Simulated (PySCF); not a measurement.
**SiH2S (SMILES [SiH]S) at NEVPT2(12,10)/STO-6G**

Aim: the vertical ionisation energy of SiH2S at NEVPT2(12,10)/STO-6G, from 2 runs. The job is set up through a Python script.

The results are computed with PySCF 2.14.0.

10 further runs of the same task are left out: 1 that didn't finish, 9 set aside as unsound or not needed.

**1. The structure to begin with**

The species is SiH2S (4 atoms), meant as a singlet with charge 0. As SMILES, `[SiH]S`. Geometry: relaxed at PBE0-D4/def2-TZVP.

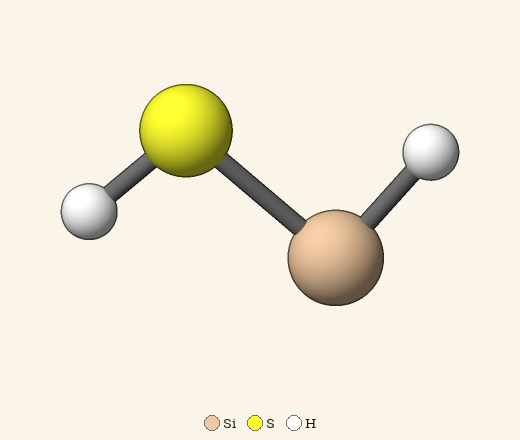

The structure, seen from a chosen angle (silicon light orange, sulfur yellow, hydrogen white).

**2. The energy at NEVPT2(12,10)/STO-6G**

File job.py:

```python
import numpy
from pyscf import gto, scf, mp, mcscf, mrpt

molecule = gto.Mole()
molecule.atom = [
    ('Si', (-0.262800, -1.074400, 0.161100)),
    ('S', (0.190500, 0.958800, -0.206600)),
    ('H', (1.017500, -1.190800, 0.981400)),
    ('H', (-0.889700, 1.246000, -0.956200)),
]
molecule.max_memory = 1860
molecule.verbose = 3
molecule.basis = 'sto-6g'
molecule.build()

mf = molecule.RHF()
mf.conv_tol = 1e-10
mf.kernel()
if not mf.converged:
    mf = mf.newton().run(mf.mo_coeff, mf.mo_occ)

pt = mp.MP2(scf.addons.convert_to_uhf(mf)).run()
noons, natorbs = mcscf.addons.make_natural_orbitals(pt)
print('natural occupations', numpy.round(noons[:40], 4))
cas = mcscf.CASSCF(mf, 10, 12)
cas.fix_spin_(ss=0.0)
cas.natorb = True
cas.kernel(natorbs)
e_pt2 = mrpt.NEVPT(cas).kernel()
e_final = cas.e_tot + e_pt2
print('E(%s) = %.9f' % ('NEVPT2', e_final))
```

On the command line:

```bash
OMP_NUM_THREADS=1 python job.py
```

Output:

```text
converged SCF energy = -685.172536574736
E(UMP2) = -685.234705197603  E_corr = -0.0621686228671535
E(SCS-UMP2) = -685.241516937814  E_corr = -0.0689803630772277
natural occupations [2.     2.     2.     2.     2.     2.     2.     1.9998 1.9998 1.9998
 1.9981 1.9898 1.9879 1.9866 1.9834 1.9796 0.0227 0.0218 0.0157 0.015 ]
CASSCF energy = -685.258384390003
CASCI E = -685.258384390003  E(CI) = -26.5471460448109  S^2 = 0.0000000
Sr    (-1)',   E = -0.00000000000000
Si    (+1)',   E = -0.00037471981199
Sijrs (0)  ,   E = 0.00000000000000
Sijr  (+1) ,   E = -0.00000000000000
Srsi  (-1) ,   E = -0.00000000000000
Srs   (-2) ,   E = 0.00000000000000
Sij   (+2) ,   E = -0.00247628198354
Sir   (0)' ,   E = -0.00000000000000
Nevpt2 Energy = -0.002851001795527
E(NEVPT2) = -685.261235392
```

Wall time 24 s (1 thread of Intel Xeon Platinum 8259CL at 2.50GHz (Skylake/Cascade Lake), shared host); peak memory 0.17 GiB.

**3. The doublet cation at the same level**

File calc.py:

```python
import numpy
from pyscf import gto, scf, mp, mcscf, mrpt

molecule = gto.M(
    atom=[
    ('Si', (-0.262800, -1.074400, 0.161100)),
    ('S', (0.190500, 0.958800, -0.206600)),
    ('H', (1.017500, -1.190800, 0.981400)),
    ('H', (-0.889700, 1.246000, -0.956200)),
],
    max_memory=1860,
    verbose=3,
    spin=1,
    charge=1,
    basis='sto-6g',
)

mf = molecule.ROHF()
mf.conv_tol = 1e-10
mf.kernel()
if not mf.converged:
    mf = mf.newton().run(mf.mo_coeff, mf.mo_occ)

pt = mp.MP2(scf.addons.convert_to_uhf(mf)).run()
noons, natorbs = mcscf.addons.make_natural_orbitals(pt)
print('natural occupations', numpy.round(noons[:40], 4))
cas = mcscf.CASSCF(mf, 10, 11)
cas.fix_spin_(ss=0.75)
cas.natorb = True
cas.kernel(natorbs)
e_pt2 = mrpt.NEVPT(cas).kernel()
etot = cas.e_tot + e_pt2
print('E(%s) = %.9f' % ('NEVPT2', etot))
```

On the command line:

```bash
OMP_NUM_THREADS=1 python calc.py
```

Output:

```text
converged SCF energy = -684.963384551506
E(UMP2) = -685.033650502123  E_corr = -0.0702659506170788
E(SCS-UMP2) = -685.038776823248  E_corr = -0.0753922717421209
natural occupations [2.     2.     2.     2.     2.     2.     2.     1.9998 1.9998 1.9998
 1.9967 1.986  1.9828 1.9786 1.9715 1.0055 0.0258 0.0244 0.0158 0.0135]
CASSCF energy = -685.067124077449
CASCI E = -685.067124077449  E(CI) = -26.3387119557730  S^2 = 0.7500000
Sr    (-1)',   E = -0.00000000000000
Si    (+1)',   E = -0.00052010009976
Sijrs (0)  ,   E = 0.00000000000000
Sijr  (+1) ,   E = -0.00000000000000
Srsi  (-1) ,   E = -0.00000000000000
Srs   (-2) ,   E = 0.00000000000000
Sij   (+2) ,   E = -0.00268230400942
Sir   (0)' ,   E = -0.00000000000000
Nevpt2 Energy = -0.003202404109178
E(NEVPT2) = -685.070326482
```

Wall time 29 s (1 thread of Intel Xeon Platinum 8259CL at 2.50GHz (Skylake/Cascade Lake), shared host); peak memory 0.17 GiB.

**4. Results**

At NEVPT2(12,10)/STO-6G:

| quantity | value |
| --- | --- |
| singlet SiH2S: total energy | -685.26124 Eh |
| singlet SiH2S: dipole moment (Hartree–Fock density) | 1.25 D |
| singlet SiH2S: HOMO energy (Hartree–Fock orbitals) | -6.14 eV |
| singlet SiH2S: LUMO energy (Hartree–Fock orbitals) | 5.96 eV |
| singlet SiH2S: HOMO–LUMO gap (Hartree–Fock orbitals) | 12.10 eV |
| doublet cation: total energy | -685.07033 Eh |
| vertical ionisation energy (to the doublet cation) | 5.195 eV |

The vertical ionisation energy comes to 5.19 eV (501 kJ/mol). In a minimal basis such a difference can be off by several eV, whatever the method. Mulliken charges (doublet cation) of the mean-field density run from -0.03 on H3 to +0.83 on Si1; they depend strongly on the basis.
